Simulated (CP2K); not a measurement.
**[SF3]+ (SMILES F[S+](F)F): CAM-B3LYP-D4/ccGRB-T (core potential, admm type ADMMP, ngrids 5)**

What is the energy change on altering one bond length of [SF3]+ at CAM-B3LYP-D4/ccGRB-T (core potential, admm type ADMMP, ngrids 5)? 

Program for the calculation: CP2K 2026.2.

2 further runs of the same task are left out: 2 set aside as unsound or not needed. Runs told in other sessions of the task aren't counted.

### Step 1. The system as given

[SF3]+: 4 atoms, total charge +1, spin state singlet. SMILES: `F[S+](F)F`. Geometry: relaxed at PBE0-D4/def2-TZVP.

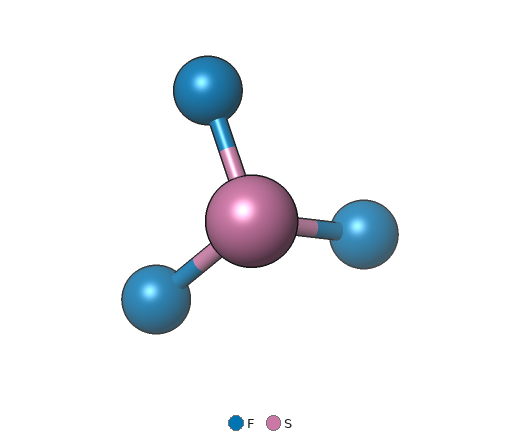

The structure, seen from a chosen angle (fluorine blue, sulfur pink).

### Step 2. The charge distribution at CAM-B3LYP-D4/ccGRB-T (core potential, admm type ADMMP, ngrids 5)

Contents of molecule.xyz:

```xyz
4

F      0.623020     0.191030     1.167760
S      0.432770    -0.058560    -0.301740
F     -0.545420    -1.197460    -0.238600
F     -0.510370     1.064990    -0.627420
```

Contents of qs.inp:

```
&GLOBAL
  PROJECT_NAME qs
  RUN_TYPE ENERGY_FORCE
  PRINT_LEVEL MEDIUM
&END GLOBAL
&FORCE_EVAL
  METHOD QUICKSTEP
  &DFT
    BASIS_SET_FILE_NAME BASIS_ccGRB_UZH
    BASIS_SET_FILE_NAME BASIS_ADMM_UZH
    POTENTIAL_FILE_NAME POTENTIAL_UZH
    CHARGE 1
    &QS
      METHOD GAPW
      EPS_DEFAULT 1.0E-10
    &END QS
    &MGRID
      CUTOFF 320
      REL_CUTOFF 50
      NGRIDS 5
    &END MGRID
    &POISSON
      PERIODIC NONE
      POISSON_SOLVER WAVELET
    &END POISSON
    &SCF
      SCF_GUESS ATOMIC
      EPS_SCF 1.0E-06
      MAX_SCF 150
      ADDED_MOS 3
      &DIAGONALIZATION
        ALGORITHM STANDARD
      &END DIAGONALIZATION
      &MIXING
        METHOD DIRECT_P_MIXING
        ALPHA 0.4
      &END MIXING
    &END SCF
    &XC
      &XC_FUNCTIONAL
        &HYB_GGA_XC_CAM_B3LYP
        &END HYB_GGA_XC_CAM_B3LYP
      &END XC_FUNCTIONAL
      &HF
        FRACTION 1.0
        &SCREENING
          EPS_SCHWARZ 1.0E-09
        &END SCREENING
        &INTERACTION_POTENTIAL
          POTENTIAL_TYPE MIX_CL
          SCALE_COULOMB 0.19
          SCALE_LONGRANGE 0.46
          OMEGA 0.33
        &END INTERACTION_POTENTIAL
        &MEMORY
          MAX_MEMORY 1050
        &END MEMORY
      &END HF
      &VDW_POTENTIAL
        POTENTIAL_TYPE PAIR_POTENTIAL
        &PAIR_POTENTIAL
          TYPE DFTD4
          REFERENCE_FUNCTIONAL CAMB3LYP
        &END PAIR_POTENTIAL
      &END VDW_POTENTIAL
    &END XC
    &AUXILIARY_DENSITY_MATRIX_METHOD
      ADMM_TYPE ADMMP
      EXCH_CORRECTION_FUNC NONE
    &END AUXILIARY_DENSITY_MATRIX_METHOD
    &LOCALIZE
      METHOD JACOBI
      OPERATOR BERRY
      EPS_LOCALIZATION 1.0E-5
      &PRINT
        &WANNIER_CENTERS
          IONS+CENTERS T
          FILENAME =centres.xyz
        &END WANNIER_CENTERS
        &WANNIER_SPREADS
          FILENAME =spreads.txt
        &END WANNIER_SPREADS
      &END PRINT
    &END LOCALIZE
    &PRINT
      &MOMENTS
        PERIODIC F
        REFERENCE COM
        MAX_MOMENT 2
      &END MOMENTS
      &MO ON
        ENERGIES T
        OCCUPATION_NUMBERS T
        NDIGITS 6
        &EACH
          QS_SCF 0
        &END EACH
        ADD_LAST NUMERIC
      &END MO
      &LOWDIN ON
      &END LOWDIN
      &HIRSHFELD OFF
      &END HIRSHFELD
      &E_DENSITY_CUBE
        STRIDE 2 2 2
      &END E_DENSITY_CUBE
      &ELF_CUBE
        STRIDE 2 2 2
      &END ELF_CUBE
      &V_HARTREE_CUBE
        STRIDE 2 2 2
      &END V_HARTREE_CUBE
      &KINETIC_ENERGY ON
      &END KINETIC_ENERGY
    &END PRINT
  &END DFT
  &SUBSYS
    &CELL
      ABC 9.3 9.3 9.3
      PERIODIC NONE
    &END CELL
    &TOPOLOGY
      COORD_FILE_NAME molecule.xyz
      COORD_FILE_FORMAT XYZ
      &CENTER_COORDINATES
      &END CENTER_COORDINATES
    &END TOPOLOGY
    &KIND F
      BASIS_SET ORB ccGRB-T-q7
      BASIS_SET AUX_FIT admm-dzp-q7
      POTENTIAL GTH-PBE0-q7
    &END KIND
    &KIND S
      BASIS_SET ORB ccGRB-T-q6
      BASIS_SET AUX_FIT admm-dzp-q6
      POTENTIAL GTH-PBE0-q6
    &END KIND
  &END SUBSYS
  &PRINT
    &FORCES ON
    &END FORCES
  &END PRINT
&END FORCE_EVAL
```

The run is started by

```sh
$ OMP_NUM_THREADS=1 cp2k.psmp -i qs.inp -o qs.out
```

Log:

```text
CP2K| version string:                                       CP2K version 2026.2
[...]
 GLOBAL| Method name                                                        CP2K
[...]
 GLOBAL| Run type                                                   ENERGY_FORCE
[...]
 DFT| Spin restricted Kohn-Sham (RKS) calculation                            RKS
 DFT| Multiplicity                                                             1
[...]
 DFT| Charge                                                                   1
[...]
 FUNCTIONAL| HYB_GGA_XC_CAM_B3LYP:
[...]
 QS| Method:                                                                GAPW
[...]
 QS| Density cutoff [a.u.]:                                                160.0
[...]
 QS| Relative density cutoff [a.u.]:                                        25.0
[...]
                             - Atoms:                                          4
[...]
                             - Spherical basis functions:                    116
[...]
 Number of electrons:                                                         26
[...]
     1 P_Mix/Diag. 0.40E+00    1.9     1.51455842       -80.0908366993 -8.01E+01
[...]
    17 DIIS/Diag.  0.97E-06    1.3     0.00000039       -82.4158824321 -8.74E-12
  *** SCF run converged in    17 steps ***
[...]
  Overlap energy of the core charge distribution:               0.00000009040676
  Self energy of the core charge distribution:               -220.72348102213783
  Core Hamiltonian energy:                                     59.48714076172206
  Hartree energy:                                              61.65272125947151
  Exchange-correlation energy:                                 -8.95315414414909
  Hartree-Fock Exchange energy:                                -4.81851103431014
  Dispersion energy:                                           -0.00145037222769
[...]
                     Mulliken Population Analysis
 #  Atom  Element  Kind  Atomic population                           Net charge
       1     F        1          7.116756                             -0.116756
       2     S        2          4.649713                              1.350287
       3     F        1          7.116768                             -0.116768
       4     F        1          7.116763                             -0.116763
 # Total charge                             26.000000                  1.000000
[...]
  Dipole moment [Debye]
    X=  0.1484967E+01 Y= -0.2009516E+00 Z= -0.1035347E+01  Total=      1.8213872
  Quadrupole moment [Debye*Angstrom]
[...]
 *** WARNING in qs_scf_post_gpw.F:1989 :: ELF not implemented for GAPW ***
 *** calculations!                                                     ***
 ENERGY| Total FORCE_EVAL ( QS ) energy [hartree]            -82.415882432105491
 FORCES| Atomic forces [hartree/bohr]
 FORCES|   Atom     x               y               z               |f|
 FORCES|      1  3.55319064E-02 -1.23067358E-01 -7.12955486E-01   7.24371187E-01
 FORCES|      2 -1.09541071E+00  1.48203097E-01  7.63721249E-01   1.34356203E+00
 FORCES|      3  5.37416560E-01  4.73342157E-01 -1.08881989E-01   7.24378798E-01
 FORCES|      4  5.22363617E-01 -4.98477686E-01  5.81363608E-02   7.24378070E-01
 FORCES| Sum    -9.86282510E-05  2.10719469E-07  2.01347142E-05
 FORCES| Total atomic force                                       1.00662719E-04
[...]
```

It also wrote spreads.txt:

```text
13
1_0
     1      1.44939588      1.40366974
     2      1.46256552      1.41739254
     3      1.45725888      1.41030131
     4      1.52005187      1.47045199
     5      1.53214034      1.47687846
     6      1.52384330      1.47332750
     7      1.45920817      1.41363174
     8      1.45248799      1.40820585
     9      1.45986007      1.41408829
    10      1.45494684      1.40932382
    11      1.45883672      1.41350175
    12      1.46938778      1.42361865
    13      2.64733359      2.50274942
 Total    20.3473169550   19.6371410476
```

Run time: 25 s. Hardware: 1 thread of Arm Neoverse V2, shared host; peak memory 0.69 GiB.

Atomic charges (e):

```
atom  Mulliken  Löwdin
  F1    -0.117  +0.427
  S2    +1.350  -0.280
  F3    -0.117  +0.427
  F4    -0.117  +0.427
```

### Step 3. The distorted shape at the same level

Contents of molecule.xyz:

```xyz
4

F      0.603998     0.166075     1.020835
S      0.432770    -0.058560    -0.301740
F     -0.545420    -1.197460    -0.238600
F     -0.510370     1.064990    -0.627420
```

Contents of job.inp:

```
&GLOBAL
    PROJECT_NAME job
    RUN_TYPE ENERGY_FORCE
    PRINT_LEVEL MEDIUM
&END GLOBAL
&FORCE_EVAL
    METHOD QS
    &DFT
        BASIS_SET_FILE_NAME BASIS_ccGRB_UZH
        BASIS_SET_FILE_NAME BASIS_ADMM_UZH
        POTENTIAL_FILE_NAME POTENTIAL_UZH
        CHARGE 1
        MULTIPLICITY 1
        &QS
            METHOD GAPW
            EPS_DEFAULT 1.0E-10
        &END QS
        &MGRID
            CUTOFF 320
            REL_CUTOFF 50
            NGRIDS 5
        &END MGRID
        &POISSON
            PERIODIC NONE
            POISSON_SOLVER WAVELET
        &END POISSON
        &SCF
            SCF_GUESS ATOMIC
            EPS_SCF 1.0E-06
            MAX_SCF 150
            ADDED_MOS 3
            &DIAGONALIZATION
                ALGORITHM STANDARD
            &END DIAGONALIZATION
            &MIXING
                METHOD DIRECT_P_MIXING
                ALPHA 0.4
            &END MIXING
        &END SCF
        &XC
            &XC_FUNCTIONAL
                &HYB_GGA_XC_CAM_B3LYP
                &END HYB_GGA_XC_CAM_B3LYP
            &END XC_FUNCTIONAL
            &HF
                FRACTION 1.0
                &SCREENING
                    EPS_SCHWARZ 1.0E-09
                    SCREEN_ON_INITIAL_P F
                &END SCREENING
                &INTERACTION_POTENTIAL
                    POTENTIAL_TYPE MIX_CL
                    SCALE_COULOMB 0.19
                    SCALE_LONGRANGE 0.46
                    OMEGA 0.33
                &END INTERACTION_POTENTIAL
                &MEMORY
                    MAX_MEMORY 1050
                &END MEMORY
            &END HF
            &VDW_POTENTIAL
                POTENTIAL_TYPE PAIR_POTENTIAL
                &PAIR_POTENTIAL
                    TYPE DFTD4
                    REFERENCE_FUNCTIONAL CAMB3LYP
                &END PAIR_POTENTIAL
            &END VDW_POTENTIAL
        &END XC
        &AUXILIARY_DENSITY_MATRIX_METHOD
            ADMM_TYPE ADMMP
            EXCH_CORRECTION_FUNC NONE
        &END AUXILIARY_DENSITY_MATRIX_METHOD
        &LOCALIZE
            METHOD JACOBI
            OPERATOR BERRY
            EPS_LOCALIZATION 1.0E-5
            &PRINT
                &WANNIER_CENTERS
                    IONS+CENTERS T
                    FILENAME =centres.xyz
                &END WANNIER_CENTERS
                &WANNIER_SPREADS
                    FILENAME =spreads.txt
                &END WANNIER_SPREADS
            &END PRINT
        &END LOCALIZE
        &PRINT
            &MOMENTS
                PERIODIC F
                REFERENCE COM
                MAX_MOMENT 2
            &END MOMENTS
            &MO ON
                ENERGIES T
                OCCUPATION_NUMBERS T
                NDIGITS 6
                &EACH
                    QS_SCF 0
                &END EACH
                ADD_LAST NUMERIC
            &END MO
            &LOWDIN ON
            &END LOWDIN
            &HIRSHFELD OFF
            &END HIRSHFELD
            &E_DENSITY_CUBE
                STRIDE 2 2 2
            &END E_DENSITY_CUBE
            &ELF_CUBE
                STRIDE 2 2 2
            &END ELF_CUBE
            &V_HARTREE_CUBE
                STRIDE 2 2 2
            &END V_HARTREE_CUBE
            &KINETIC_ENERGY ON
            &END KINETIC_ENERGY
        &END PRINT
    &END DFT
    &SUBSYS
        &CELL
            ABC [angstrom] 9.3 9.3 9.3
            PERIODIC NONE
        &END CELL
        &TOPOLOGY
            COORD_FILE_NAME molecule.xyz
            COORD_FILE_FORMAT XYZ
            &CENTER_COORDINATES
            &END CENTER_COORDINATES
        &END TOPOLOGY
        &KIND F
            BASIS_SET ORB ccGRB-T-q7
            BASIS_SET AUX_FIT admm-dzp-q7
            POTENTIAL GTH-PBE0-q7
        &END KIND
        &KIND S
            BASIS_SET ORB ccGRB-T-q6
            BASIS_SET AUX_FIT admm-dzp-q6
            POTENTIAL GTH-PBE0-q6
        &END KIND
    &END SUBSYS
    &PRINT
        &FORCES ON
        &END FORCES
    &END PRINT
&END FORCE_EVAL
```

The run is started by

```sh
$ OMP_NUM_THREADS=1 cp2k.psmp -i job.inp > job.out 2>&1
```

Log, cut to the lines that bear on the results:

```text
CP2K| version string:                                       CP2K version 2026.2
[...]
 GLOBAL| Method name                                                        CP2K
[...]
 GLOBAL| Run type                                                   ENERGY_FORCE
[...]
 DFT| Spin restricted Kohn-Sham (RKS) calculation                            RKS
 DFT| Multiplicity                                                             1
[...]
 DFT| Charge                                                                   1
[...]
 FUNCTIONAL| HYB_GGA_XC_CAM_B3LYP:
[...]
 QS| Method:                                                                GAPW
[...]
 QS| Density cutoff [a.u.]:                                                160.0
[...]
 QS| Relative density cutoff [a.u.]:                                        25.0
[...]
                             - Atoms:                                          4
[...]
                             - Spherical basis functions:                    116
[...]
 Number of electrons:                                                         26
[...]
     1 P_Mix/Diag. 0.40E+00    1.9     1.51605432       -79.9381035971 -7.99E+01
[...]
    16 DIIS/Diag.  0.11E-05    1.3     0.00000067       -82.3883327401 -3.08E-11
  *** SCF run converged in    16 steps ***
[...]
  Overlap energy of the core charge distribution:               0.00000118388231
  Self energy of the core charge distribution:               -220.72348102213783
  Core Hamiltonian energy:                                     59.97030313408037
  Hartree energy:                                              61.30636711670197
  Exchange-correlation energy:                                 -9.00368618383733
  Hartree-Fock Exchange energy:                                -4.84606435228643
  Dispersion energy:                                           -0.00145565724758
[...]
                     Mulliken Population Analysis
 #  Atom  Element  Kind  Atomic population                           Net charge
       1     F        1          7.052343                             -0.052343
       2     S        2          4.670742                              1.329258
       3     F        1          7.138456                             -0.138456
[...]
  Dipole moment [Debye]
    X=  0.1727227E+01 Y= -0.6612401E-01 Z= -0.2289710E+00  Total=      1.7435923
  Quadrupole moment [Debye*Angstrom]
[...]
 ENERGY| Total FORCE_EVAL ( QS ) energy [hartree]            -82.388332740142374
[...]
```

It also wrote centres.xyz:

```text
17
 Particles+Wannier centers. Iteration:1_0
  F         5.2247090000        4.8823100000        5.4741275000
  S         5.0534810000        4.6576750000        4.1515525000
  F         4.0752910000        3.5187750000        4.2146925000
  F         4.1103410000        5.7812250000        3.8258725000
  X        -3.9310241783       -4.6360328513       -3.8248622081
  X         4.2912301514       -3.3387611509        3.8859468364
  X         4.2564235191        3.3555874814        4.3100254590
  X        -4.1707356721       -4.4809025737       -4.2163643402
  X         4.3621460782        3.8717992838        4.1969062157
  X         4.3866371318       -3.8670994064        3.9245834963
  X        -4.3090439564       -4.4094625737       -3.7333353069
  X        -3.9390117642       -4.2052636828       -3.8917409327
  X         4.0325221248        3.5119025628        3.9560614384
  X         3.9066126594        3.6377015740        4.3756188498
  X         3.9307787205       -3.5850538977        4.0048307908
  X         4.0796152153       -3.5806553347        3.5718529214
  X        -3.8356245639        4.5961554676        3.8317669535
```

Wall time 24 s (1 thread of Arm Neoverse V2, shared host); peak memory 0.69 GiB.

Atomic charges (e):

```
atom  Mulliken  Löwdin
  F1    -0.052  +0.628
  S2    +1.329  -0.479
  F3    -0.138  +0.425
  F4    -0.138  +0.425
```

### Step 4. Outcome

At CAM-B3LYP-D4/ccGRB-T (core potential, admm type ADMMP, ngrids 5):

```
                                                         quantity         value
                                        first shape: total energy  -82.41588 Eh
                                         first shape: HOMO energy     -20.69 eV
                                         first shape: LUMO energy      -7.59 eV
                                       first shape: HOMO–LUMO gap      13.10 eV
                                   first shape: dispersion energy  -3.81 kJ/mol
                            first shape: largest force on an atom   69.089 eV/Å
                                    distorted shape: total energy  -82.38833 Eh
                                     distorted shape: HOMO energy     -20.41 eV
                                     distorted shape: LUMO energy      -7.12 eV
                                   distorted shape: HOMO–LUMO gap      13.29 eV
                               distorted shape: dispersion energy  -3.82 kJ/mol
                        distorted shape: largest force on an atom   68.055 eV/Å
energy change with the F1–S2 bond shortened from 1.503 to 1.352 Å      0.750 eV
```

In words: With the F1–S2 bond shortened from 1.503 to 1.352 Å the energy rises by 0.75 eV (72.3 kJ/mol). The first shape isn't relaxed at this level, so the change isn't measured from a minimum. The largest force (first shape) is 69.09 eV/Å: too large for a shape near rest, so the state, the set-up or the gradient is in doubt.
